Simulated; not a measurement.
**Cl3H2NZr (Zr(NH2)Cl3): density, localisation and related maps**

The calculation's input:

```
crystal:
  periodic: [false, false, false]
  atoms:
    - {symbol: Zr, position_ang: [0.015879, 0.013111, -0.730954]}
    - {symbol: N, position_ang: [0.018275, 0.032038, 1.272124]}
    - {symbol: H, position_ang: [0.774582, -0.314003, 1.875998]}
    - {symbol: H, position_ang: [-0.758704, 0.350192, 1.865276]}
    - {symbol: Cl, position_ang: [2.265563, -0.060737, -1.412099]}
    - {symbol: Cl, position_ang: [-1.192094, 1.908165, -1.430595]}
    - {symbol: Cl, position_ang: [-1.123501, -1.928767, -1.439750]}
basis:
  gaussian: {orbitals: def2-TZVP, initial_orbitals: start.molden}
hamiltonian: {xc: pbe0, dispersion: d4}
scf: {omitted_lower_state_checks: [starts]}
output: {orbitals: {seedname: orbitals}}
```

Run with:

```sh
dft run in.yaml --threads 2 --pin off --events-out ev --progress --plain --max-ram 4352MiB
```

Geometry: PBE-D4/def2-SVP; core potentials replace the inner electrons of Zr.

The calculation used RKS PBE0-D4/def2-TZVP.

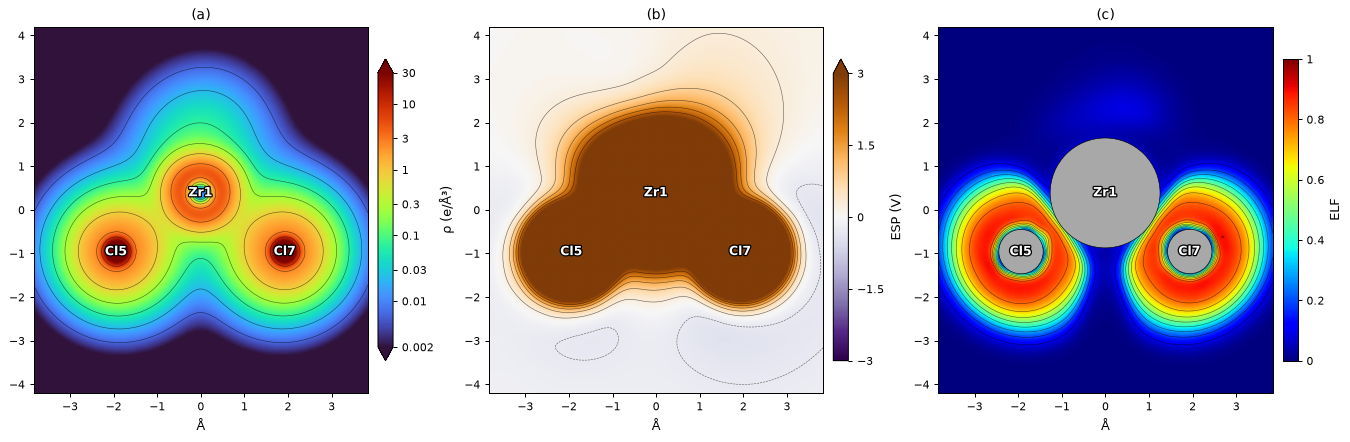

Figure 1. (a) electron density; (b) molecular electrostatic potential; (c) electron localisation function on the plane of atoms Cl5, Zr1 and Cl7. Grey discs cover the atomic cores in the ELF map.

**Interpret the plot.**

The plane passes through Zr and Cl nuclei.
Zr–Cl (2.35 Å): ρ is about 0.6 e/Å³ halfway; the ELF peaks at about 0.85 in the valence shell of Cl, 0.8 Å from its nucleus, and is about 0.35 at the midpoint.
In this plane, outside the dense part of the molecule, the potential is most negative (−0.4 V) near Cl7.

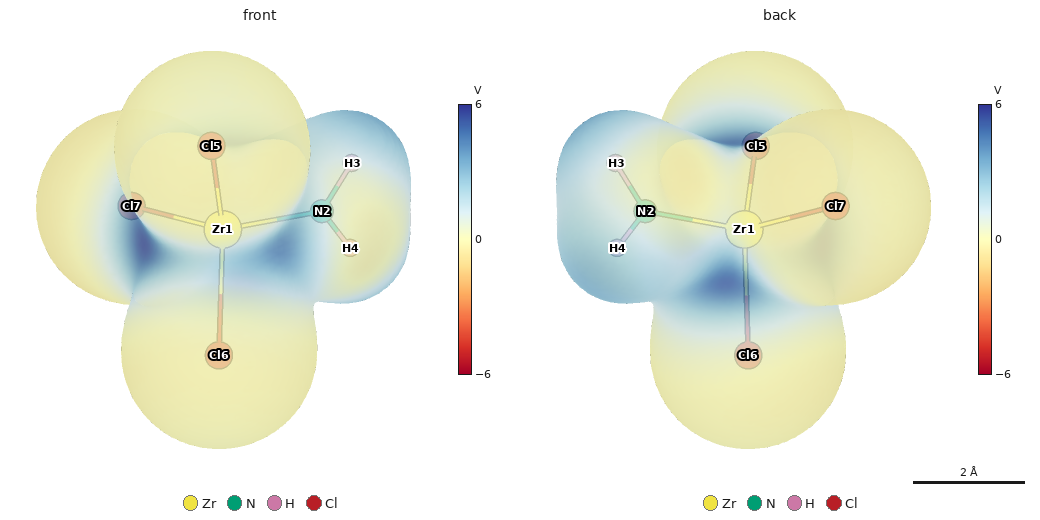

Figure 2. The electrostatic potential painted on the density surface at 0.004 e/bohr³, seen from the front and from behind; the colour scale runs from red (negative) to blue (positive).

**Which sites attract a positive test charge, and which a negative one?**

A positive charge is drawn to the negative regions and a negative charge to the positive ones. The most negative region (about −0.4 V) lies over N2 and Cl7, the most positive (about +5.0 V) over Zr1.

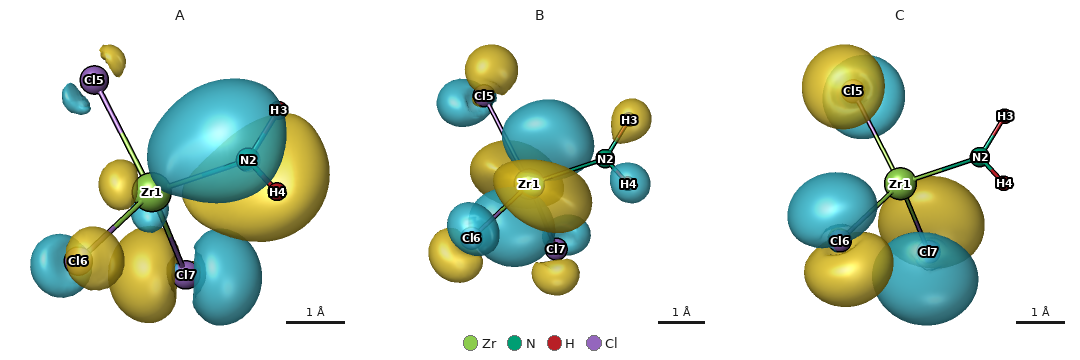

Figure 3. Three frontier orbitals at ±0.1 Å⁻³ᐟ² (yellow and cyan are the two phases), in no order.

**Which picture is the HOMO−1, the HOMO and the LUMO?**

C is the HOMO−1 (−9.25 eV). By Hirshfeld shares it lies mainly on Cl7 (about 50 %), Cl6 (about 25 %) and Cl5 (about 20 %); largely a combination of lone pairs on Cl7, Cl6 and Cl5. A is the HOMO (−8.40 eV). It lies mainly on N2 (about 60 %), Cl7 (about 15 %) and Zr1 (about 10 %). B is the LUMO (−2.29 eV). Its weight (Hirshfeld) is mainly on Zr1 (about 70 %), Cl5 (about 10 %) and Cl6 (about 10 %).

**What is the HOMO–LUMO gap?**

6.11 eV between the orbital energies.

Time and hardware: the PBE0-D4/def2-TZVP single point behind this (7 atoms in its input) took 4.7 s of wall time on 2 threads of Arm Neoverse V2. The host was shared with other jobs. The program was a development build.
